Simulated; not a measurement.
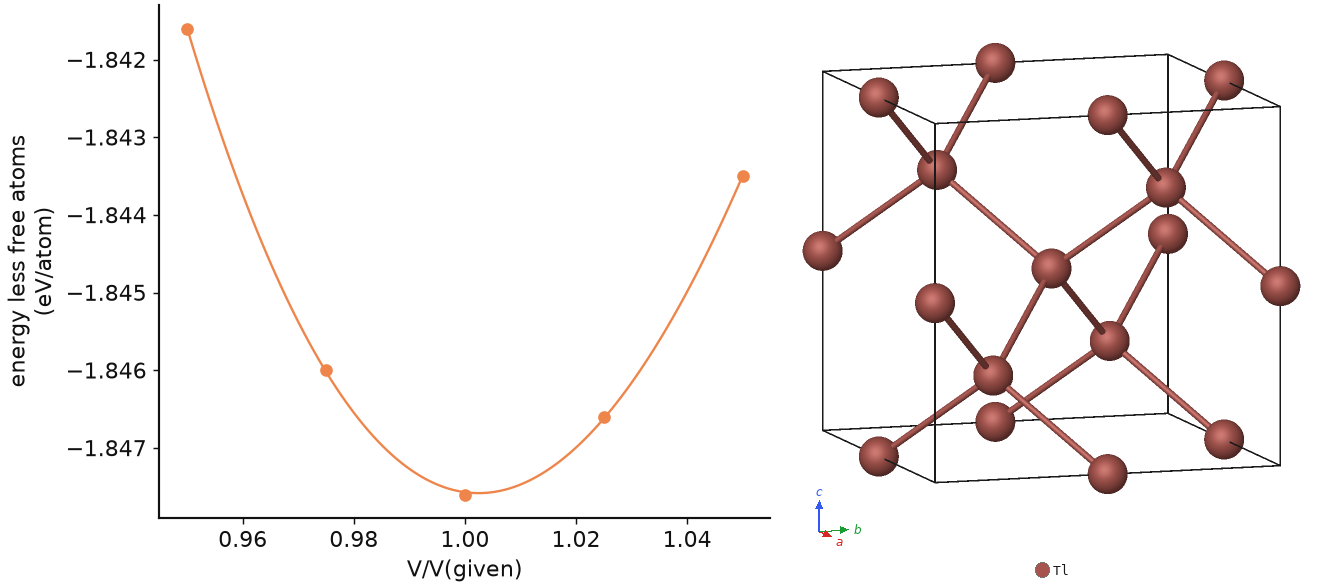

The figure shows the energy less free atoms against V/V(given) for Tl, space group Fd-3m (No. 227). The conventional cell is drawn beside the plot.

Structure:
```yaml
crystal:
  lattice:
    - [0.00000, 3.56042, 3.56042]
    - [3.56042, 0.00000, 3.56042]
    - [3.56042, 3.56042, 0.00000]
  atoms:
    - { symbol: Tl, position: [0.00000, 0.00000, 0.00000] }
    - { symbol: Tl, position: [0.25000, 0.25000, 0.25000] }
```

How it was computed, with an electronic-structure code: periodic Kohn-Sham DFT of a crystal at fixed atoms, scaled to the stated factor times the given cell, energy less spherical unpolarised free atoms. Level: PBE, no spin-orbit coupling.

method all-electron LAPW; relativity scalar; k mesh 9×9×9; occupations Fermi–Dirac; smearing width 0.05 eV; basis error target 0.5 (meV/atom); nucleus Gaussian.

V(given) is 45.13 Å³/atom.

How stiff is the solid, and where is its volume at rest?

A third-order Birch–Murnaghan fit gives V0 = 45.24 Å³/atom, B0 = 14 GPa and B′ = 4.5.

Limits of the calculation: no spin-orbit coupling on heavy atoms.

The computed values:

| V/V(given) | energy less free atoms (eV/atom) |
| --- | --- |
| 0.950 | −1.8416 |
| 0.975 | −1.8460 |
| 1.000 | −1.8476 |
| 1.025 | −1.8466 |
| 1.050 | −1.8435 |

Run times: 5 timed runs behind this (inputs of 2 atoms) took 20 to 63 s of wall time each (median 21 s), on one thread of Arm Neoverse V2. Launch command: `dft run input.yaml --threads 1 --pin off --max-ram 2048MiB --backend cpu --events-out ev --progress --plain --runs-dir out`. The hosts were shared with other jobs. The program was a development build.
